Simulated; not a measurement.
# SiBN: a trial structure relaxed, part 2 of 2

Where does this trial cell of SiBN go when cell and atoms are let free?

DFT PBE, scalar-relativistic, plane waves, PAW. Earlier steps stand in the parts before.

## (5) Spin check on a coarse mesh

input.yaml

```yaml
crystal:
  lattice:
    - [2.6653056421, 0.0, 0.0]
    - [0.0, 2.6653056421, 0.0]
    - [0.0, 0.0, 4.1494751957]
  atoms:
    - { symbol: Si, position: [0.5, 0.5, 0.5] }
    - { symbol: B, position: [0.5, 0.5, 0.0] }
    - { symbol: "N", position: [0.0, 0.0, 0.5], spin: 1.0 }
basis:
  ecutwfc: 420
kpoints:
  mp_grid: { grid: [6, 6, 4] }
hamiltonian:
  xc: pbe
scf:
  occupations: { method: gaussian, width: 0.1 }
  lower_state_search: "off"
output:
  forces: true
  stress: true
  eigenvalues: true
  populations: true
magnetization:
  spin_polarized: true
```

On the command line:

```console
> dft run input.yaml --threads 1 --pin off --max-ram 2560MiB --backend cpu --events-out ev --progress --plain --runs-dir out
```

What it wrote, shortened:

```text
[...]
SCF converged after 15 iterations
Magnetization: 0.0000 μB (6.0000 up, 6.0000 down)
Absolute magnetization: 0.0000 μB (∫|ρ↑−ρ↓|, with the PAW one-centre terms)
Spin contamination: 0.0000 ħ² per cell (⟨S²⟩ above its minimum at these occupations)
Per-site moments (μB) at R_I (Å): [(-3.091013916073175e-7, 0.777420473553766), (1.2500674594471315e-6, 0.855829259113125), (2.5242480428928165e-7, 0.777420473553766)]
Free energy (F): -1173.193270 eV
[...]
E sigma→0 (E₀):  -1173.192232 eV
Entropy (-TS):   -0.002075 eV (-0.692 meV/atom)
Fermi energy:    9.346505 eV
[...]
--- Forces (eV/Å), atoms counted from 1 ---
  atom   1  Si     0.00000000    -0.00000000     0.00000000
  atom   2  B      0.00000000     0.00000000     0.00000000
  atom   3  N     -0.00000000     0.00000000     0.00000000
[...]
--- Stress (GPa, compression-positive) ---
        0.388190       0.000000       0.000000
        0.000000       0.388190       0.000000
        0.000000       0.000000      -0.832551
  P = ⅓ Tr σ = -0.0187 GPa (-0.187 kbar)
--- Band table (eV; the first three rows and the last of 60) ---
  k-point 0 ↑: bands = ["-9.6531", "1.6371", "1.7635", "5.4868", "5.4868", "11.3115", "12.3137", "14.9434", "14.9434", "15.0773", "23.6749"]
[...]
--- Löwdin populations: 3 sites ---
  site symbol       q [e]    m [muB]
     0     Si      2.8561    -0.0000
     1      B      3.2390     0.0000
     2      N      5.7461     0.0000
  spilling = 0.013239 (of n_electrons = 12.000000)
```

Run time: 3 s. Hardware: 1 thread of Arm Neoverse V2, shared host; peak memory 0.26 GiB.

By site:

```
atom  Löwdin electrons
 Si1              2.86
  B2              3.24
  N3              5.75
```

The Löwdin counts miss 0.16 of the 12 electrons, which the atomic orbitals do not span, so they are no charges.

The same cell is solved with trial moments on N. The largest site moment that stays is 0.00 μB and the cell's total 0.00 μB. The workflow keeps spin only above 0.25 μB on a site, so the next run goes without spin.

## (6) Relaxation on the finer mesh

The end of the coarse run is made exact in the group found at a tolerance of 0.06 Å and reduced to its primitive cell.

input.yaml

```yaml
crystal:
  lattice:
    - [2.6653056421, 0.0, 0.0]
    - [0.0, 2.6653056421, 0.0]
    - [0.0, 0.0, 4.1494751957]
  atoms:
    - { symbol: Si, position: [0.5, 0.5, 0.5] }
    - { symbol: B, position: [0.5, 0.5, 0.0] }
    - { symbol: "N", position: [0.0, 0.0, 0.5] }
basis:
  ecutwfc: 420
kpoints:
  mp_grid: { grid: [18, 18, 12] }
hamiltonian:
  xc: pbe
scf:
  occupations: { method: gaussian, width: 0.1 }
output:
  forces: true
  stress: true
  eigenvalues: true
  write_density: true
  write_potential: true
  elf: true
  volumetric_format: npy
relax:
  adjacent_minimum: "off"
  f_tol: 0.01
  max_steps: 80
  cell: { stress_tol: 0.05 }
```

On the command line:

```console
> dft run input.yaml --threads 1 --pin off --max-ram 2560MiB --backend cpu --events-out ev --progress --plain --runs-dir out
```

What it wrote, shortened:

```text
Warning: RAYON_NUM_THREADS=1 ignored (pool sized by the plan → 1); use --threads N
[...]
Pseudopotentials: kind: paw
Pseudopotential: Si, paw, valence charge 4, recommended cutoff 420 eV (normal), Si.paw
Pseudopotential: B, paw, valence charge 3, recommended cutoff 420 eV (normal), B.paw
Pseudopotential: N, paw, valence charge 5, recommended cutoff 420 eV (normal), N.paw
Functional definition: PBE
[...]
Crystal: 3 atoms, lattice volume = 29.477 Å³
Basis set: ecut = 420 eV, 577 PW (Γ), exchange–correlation on 36×36×60 points (8 copies of the dense FFT grid, shifted against one another)
Bands: 10, of which v1, the nominal top of the filled ones, is band 6 counted from 1 (5 counted from 0)
Symmetry: 16 space group operations
Space group: P4/mmm (ITA 123), of the structure as read, at distance tolerance 3.1e-5 Å
k-points: 385 of 3888
[...]
--- Stress (GPa, compression-positive) ---
        0.017516       0.000000       0.000000
        0.000000       0.017516      -0.000000
        0.000000      -0.000000       0.006734
  P = ⅓ Tr σ = 0.0139 GPa (0.139 kbar)
--- Band table (eV; the first three rows and the last of 385) ---
  k-point 0: bands = ["-9.6336", "1.6232", "1.7655", "5.4751", "5.4751", "11.2802", "12.2400", "14.8836", "14.8836", "15.0421"]
[...]
--- Relaxed structure (4 steps of the walk, 4 accepted, 1 SCFs on fresh bases) ---
  F+E_penalty+E_count = -1173.17136230 eV   max|allowed force component| = 1.302e-29 eV/Å   (the final SCF, on the basis selected at the relaxed cell)
  cell:  # Å, volume = 29.5530 Å³
    - [2.670117132891, -1.2982205055490444e-35, 0.0]
    - [-1.2982205055490444e-35, 2.670117132891, 0.0]
    - [0.0, 0.0, 4.145163425973836]
  atoms:
    - { symbol: Si, position: [0.49999999999999994, 0.49999999999999994, 0.5] }
    - { symbol: B, position: [0.49999999999999994, 0.49999999999999994, 0.0] }
    - { symbol: N, position: [1.6759348205953703e-37, -4.116331138304419e-38, 0.5] }
```

Run time: 40 s. Hardware: 1 thread of Arm Neoverse V2, shared host; peak memory 0.41 GiB.

The steps of the relaxation:

| step | energy from step 1 (eV/cell) | largest force component (eV/Å) | pressure (GPa) | volume (Å³) |
| --- | --- | --- | --- | --- |
| 1 | 0.0000 | 0.0000 | 0.49 | 29.48 |
| 2 | 0.0000 | 0.0000 | 0.29 | 29.51 |
| 3 | 0.0000 | 0.0000 | -0.06 | 29.56 |
| 4 | -0.0001 | 0.0000 | 0.00 | 29.55 |
| 5 | -0.0002 | 0.0000 | 0.01 | 29.55 |

Step 1 is the start. Step 5 repeats the geometry before it on a plane-wave basis chosen anew for that cell, so its energy need not be comparable with the rows above.

|  | before | after | change |
| --- | --- | --- | --- |
| a (Å) | 2.665 | 2.670 | +0.2 % |
| b (Å) | 2.665 | 2.670 | +0.2 % |
| c (Å) | 4.149 | 4.145 | -0.1 % |
| volume (Å³/atom) | 9.83 | 9.85 | +0.3 % |
| shortest distance (Å) | 1.885 | 1.888 | +0.2 % |
| space group (0.01 Å) | P4/mmm | P4/mmm | same |

Forces and stress were held to the start's 16 operations: a distortion of lower symmetry was not tested.

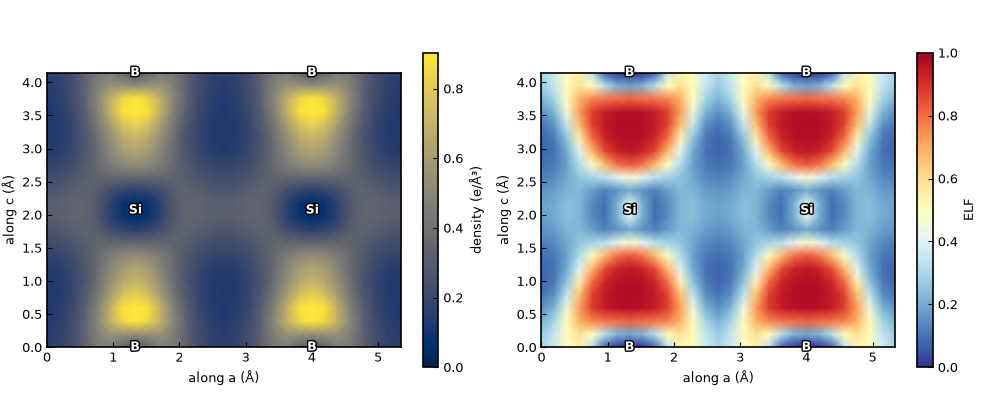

Density (left) and ELF (right) in a lattice plane of the grid's cell (edges 2.67 and 4.15 Å, at 0.500 of the third edge), which holds Si and B. Only atoms in the plane are labelled. Both are smooth fields of the valence electrons: close to the nuclei they are not physical.

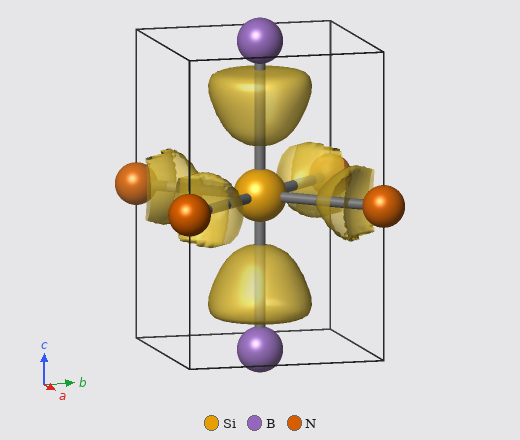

Surface of ELF = 0.79, drawn in one cell.

Outside the cores ELF peaks at 0.98 on the B–Si line, 0.8 Å from B; 0.85 on the N–Si line, 0.7 Å from N.

## (7) Changed: starting moments, occupations.method tetrahedron, scf.algorithm density_mixing, spin_polarized true, width left out

input.yaml

```yaml
crystal:
  lattice:
    - [2.6701171329, 0.0, 0.0]
    - [0.0, 2.6701171329, 0.0]
    - [0.0, 0.0, 4.145163426]
  atoms:
    - { symbol: Si, position: [0.5, 0.5, 0.5], spin: 0.2 }
    - { symbol: B, position: [0.5, 0.5, 0.0], spin: 0.2 }
    - { symbol: "N", position: [0.0, 0.0, 0.5], spin: 0.2 }
basis:
  ecutwfc: 420
kpoints:
  mp_grid: { grid: [18, 18, 12] }
hamiltonian:
  xc: pbe
scf:
  occupations: { method: tetrahedron }
  algorithm: density_mixing
output:
  forces: true
  eigenvalues: true
  stress: true
magnetization:
  spin_polarized: true
```

On the command line:

```console
> dft run input.yaml --threads 1 --pin off --max-ram 2560MiB --backend cpu --events-out ev --progress --plain --runs-dir out
```

What it wrote, shortened:

```text
Warning: output.forces, output.stress, relax.cell or npt_langevin: where a Kohn–Sham band that disperses or a degenerate level is filled in part under the method tetrahedron, the forces or the stress that this run publishes need not agree with its energy (scf.occupations.method in the [...]
Warning: RAYON_NUM_THREADS=1 ignored (pool sized by the plan → 1); use --threads N
[...]
Pseudopotentials: kind: paw
Pseudopotential: Si, paw, valence charge 4, recommended cutoff 420 eV (normal), Si.paw
Pseudopotential: B, paw, valence charge 3, recommended cutoff 420 eV (normal), B.paw
Pseudopotential: N, paw, valence charge 5, recommended cutoff 420 eV (normal), N.paw
Functional definition: PBE
[...]
Crystal: 3 atoms, lattice volume = 29.553 Å³
Basis set: ecut = 420 eV, 577 PW (Γ), exchange–correlation on 36×36×60 points (8 copies of the dense FFT grid, shifted against one another)
Bands: 11, of which v1, the nominal top of the filled ones, is band 6 counted from 1 (5 counted from 0)
Symmetry: 16 space group operations
Space group: P4/mmm (ITA 123), of the structure as read, at distance tolerance 3.1e-5 Å
[...]
WARN: the starting moments were not kept: the SCF closed with an absolute magnetisation of 1.0e-6 μB, where they sum to 0.6 μB in size (3 sites). That is at most 0.1 of that sum. Measured as dr2_m measures the in/out step, that magnetisation stands 3.3e-13 eV from none, at or under the [...]
this state was not tested for a lower state beside it, because cold or Methfessel-Paxton smearing, or corrected tetrahedra, fill the levels in a way that the test cannot read (fill_not_monotonic; see scf.lower_state_search)
SCF converged after 16 iterations
Magnetization: 0.0000 μB (6.0000 up, 6.0000 down)
Absolute magnetization: 0.0000 μB (∫|ρ↑−ρ↓|, with the PAW one-centre terms)
Spin contamination: 0.0000 ħ² per cell (⟨S²⟩ above its minimum at these occupations)
Per-site moments (μB) at R_I (Å): [(-2.651041922301621e-8, 0.7788238966348385), (4.2248322950084256e-7, 0.8549399566124999), (2.3422145015147393e-7, 0.7788238966348385)]
Free energy (F): -1173.167938 eV
[...]
E sigma→0 (E₀):  -1173.167938 eV
Entropy (-TS):   0.000001 eV (0.000 meV/atom)
Fermi energy:    9.165797 eV
[...]
--- Forces (eV/Å), atoms counted from 1 ---
  atom   1  Si     0.00000000     0.00000000     0.00000000
  atom   2  B      0.00000000    -0.00000000     0.00000000
  atom   3  N     -0.00000000    -0.00000000     0.00000000
[...]
--- Stress (GPa, compression-positive) ---
        0.195134       0.000000       0.000000
        0.000000       0.195134       0.000000
        0.000000       0.000000      -0.011470
  P = ⅓ Tr σ = 0.1263 GPa (1.263 kbar)
--- Band table (eV; the first three rows and the last of 770) ---
  k-point 0 ↑: bands = ["-9.6205", "1.6203", "1.7728", "5.4902", "5.4902", "11.2904", "12.2494", "14.8768", "14.8768", "15.0518", "23.6165"]
[...]
```

Wall time 30 s (1 thread of Arm Neoverse V2, shared host); peak memory 0.47 GiB.

```
    run     ending        energy change  pressure (GPa)  gap (eV)  force (eV/Å)  cycles  time
 step 6  converged                    0             0.0      0.00          0.00       -  40 s
variant  converged  +0.2 meV/atom (σ→0)             0.1      0.00          0.00      16  30 s
```

With the changed spin polarisation, smearing and solver the energy stays within 0.5 meV/atom: no moment survives, so both runs end on the same non-magnetic state.

## (8) What came out

The summary covers parts 1 to 2. Changes of volume or cell count from the first structure of part 1.

| quantity | value |
| --- | --- |
| symmetry at the end (tolerance 0.05 Å) | space group P4/mmm (No. 123) |
| conventional cell | a = 2.670 Å, b = 2.670 Å, c = 4.145 Å, α = 90.00°, β = 90.00°, γ = 90.00° |
| volume | 9.85 Å³/atom |
| energy over the elements (uncorrected; H, N, O, F and Cl as molecules) | +0.86 eV/atom |
| gap on the mesh | none (metal) |

In words: The space group P4/mmm (No. 123) is kept, and the volume per atom shrinks by 23.3 % from the first guess. With a positive formation energy it can't be a ground state. No finished test with a distortion of lower symmetry is shown, so the end may be a saddle point. Some metallic runs here have no spin polarisation while others do, so their energies compare only roughly. Other magnetic orders were not searched.
